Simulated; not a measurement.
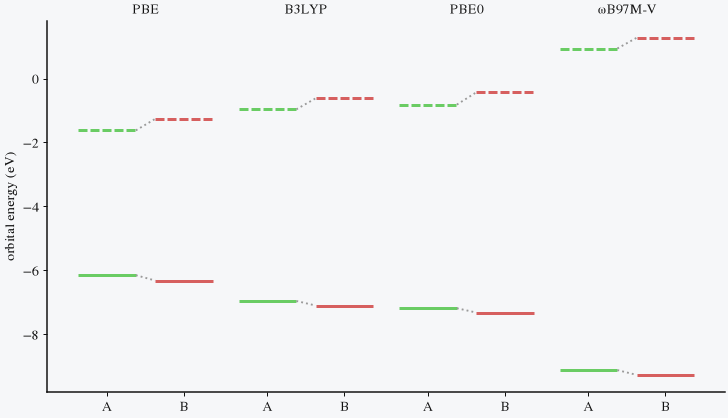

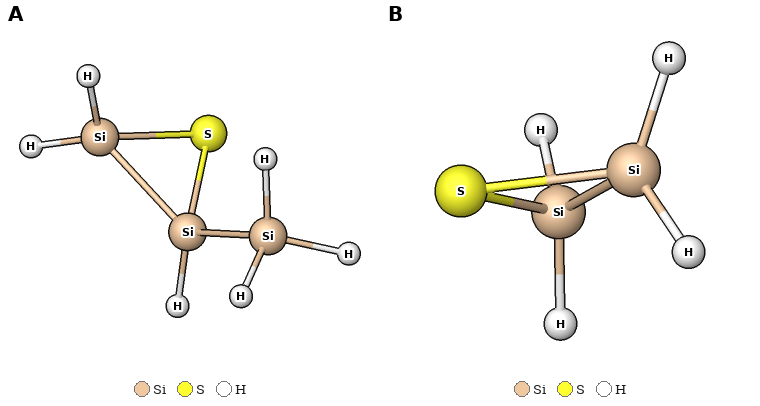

One change: A, Si₃H₆S (SMILES [SiH3][Si@H]1[SiH2]S1), becomes B, Si₂H₄S (SMILES [SiH2]1[SiH2]S1). SiH₃ on Si is replaced by H. HOMO (solid) and LUMO (dashed) computed in def2-TZVPP at PBE0-D4/def2-TZVP geometries, both minima by their frequencies, gas phase. Empty levels above zero depend strongly on the basis.

What does the change do to HOMO and LUMO?

Answer. PBE: the HOMO falls by 0.17 eV, the LUMO rises by 0.36 eV, and the separation goes from 4.52 to 5.05 eV. B3LYP: the HOMO falls by 0.14 eV, the LUMO rises by 0.34 eV, and the separation goes from 5.99 to 6.48 eV. PBE0: the HOMO falls by 0.13 eV, the LUMO rises by 0.38 eV, and the separation goes from 6.36 to 6.88 eV. ωB97M-V: the HOMO falls by 0.15 eV, the LUMO rises by 0.34 eV, and the separation goes from 10.05 to 10.54 eV.

Do the functionals agree on the effect?

Answer. They agree on the direction for both levels; the HOMO shift lies between −0.17 and −0.13 eV and the LUMO shift between 0.34 and 0.38 eV, while the separations themselves differ by up to 5.5 eV between functionals.
